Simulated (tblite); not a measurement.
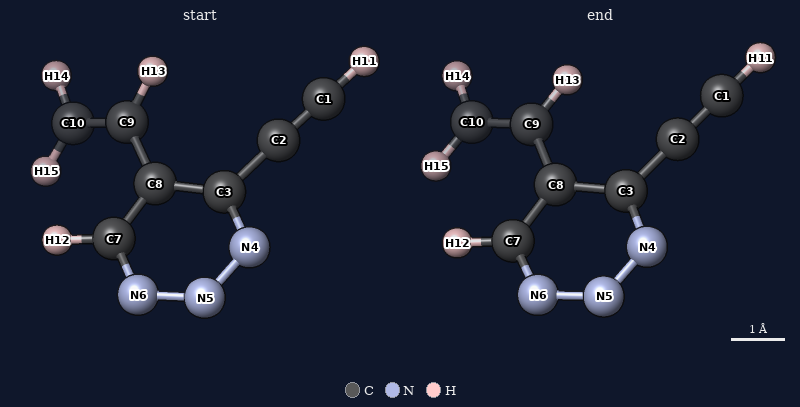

The structure of C$_{7}$H$_{5}$N$_{3}$ before (left) and after (right) a relaxation, at one scale.

A ball-and-stick model, seen at a tilt.

Computed with GFN2-xTB geometry optimisation, gas phase in tblite 0.8.0. 

Q: What changed between the two?

A: Over 74 geometry steps the energy falls by 19.8 kJ/mol. H13 moves most after the best rigid fit: 0.44 Å. By element the largest moves are H 0.44 Å, C 0.14 Å, N 0.07 Å. Some distances before and after: N4–N5 1.322 → 1.282 Å, C3–C8 1.374 → 1.412 Å, C2–C3 1.451 → 1.415 Å, C7–C8 1.367 → 1.398 Å. Bond angles that change, for instance: C2–C3–N4 112.8° → 117.0°, N4–C3–C8 124.6° → 120.9°, C3–C8–C9 124.9° → 122.0°.

Timing: the GFN2-xTB geometry optimisation behind this (15 atoms in its input) needed 0.51 s on one thread of Arm Neoverse V1, with a peak memory of 0.18 GiB. The host was shared with other jobs, which can slow a run.
